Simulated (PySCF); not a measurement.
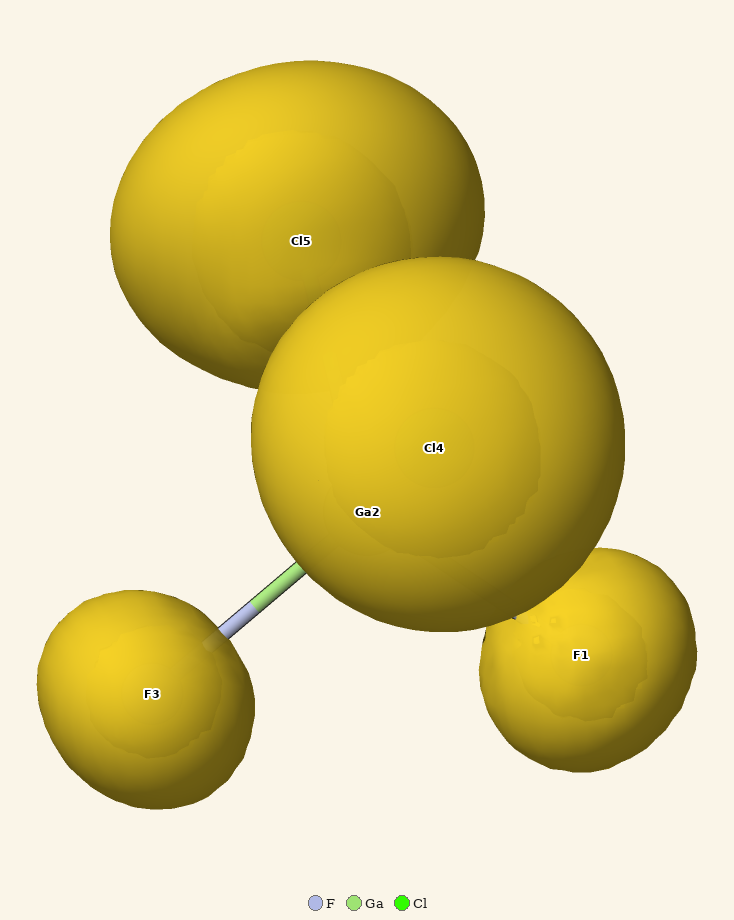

Cl₂F₂Ga (SMILES [F][Ga-]([F])([Cl])[Cl]) (charge −1). Isosurface of the ELF at 0.8 (yellow), seen at an oblique angle. Core shells and regions of very low density are left out.

Geometry: GFN2-xTB.

The calculation used wB97X-D/def2-SVPD, SCF density, gas phase in PySCF.

The calculation's input:

```
{"job": {"kind": "uv", "xc": "wB97X-D", "basis": "def2-SVPD", "nstates": 8, "ntriplets": 3}, "charge": -1, "multiplicity": 1}
F      0.010494    -1.179694    -1.386292
Ga     0.001648    -0.011991    -0.003363
F     -0.072325    -1.096846     1.443234
Cl     1.831153     1.097392     0.019429
Cl    -1.762348     1.193992    -0.090193
```

Launched as:

```sh
OMP_NUM_THREADS=1 python probes_run.py task.json out
```

Describe the localisation domains.

Answer. At this value the surface marks out two regions wrapped around Cl (the valence shell of each) and two regions wrapped around F (the valence shell of each).

Values along some short contacts:
Ga–F (1.81 Å): the ELF peaks at about 0.80 in the valence shell of F, 0.5 Å from its nucleus, and is about 0.15 at the midpoint. Ga–Cl (2.14 Å): the ELF peaks at about 0.85 in the valence shell of Cl, 0.8 Å from its nucleus, and is about 0.55 at the midpoint.

Cost: the TDDFT wB97X-D/def2-SVPD run behind this (5 atoms in its input) needed 29 s on one thread of Arm Neoverse N1, with a peak memory of 0.55 GiB. The host was shared with other jobs.
